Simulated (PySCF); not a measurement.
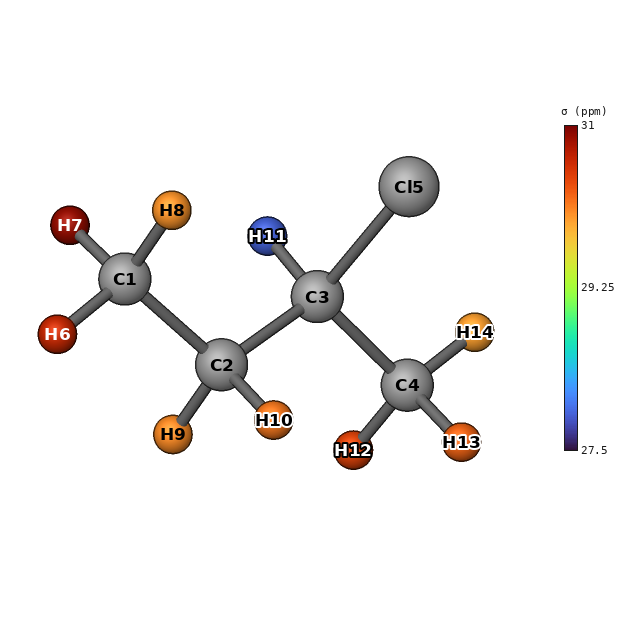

Atoms are coloured by their isotropic NMR shieldings (H only, the others grey). The geometry was computed by an optimisation with PBE0-D3(BJ)/def2-SVP. No frequency run is at hand to confirm it as a minimum. Level of theory: GIAO WP04/pcSseg-2 NMR shielding, non-relativistic, gas phase (PySCF 2.14.0).

List the isotropic NMR shieldings of the H atoms.

```tsv
atom	σ (ppm)
H6	30.62
H7	30.86
H8	30.02
H9	30.06
H10	30.15
H11	27.90
H12	30.42
H13	30.24
H14	29.97
```

Cost: the WP04/pcSseg-2 NMR shielding run behind this (14 atoms in its input) took 50 s on one thread (processor not recorded).
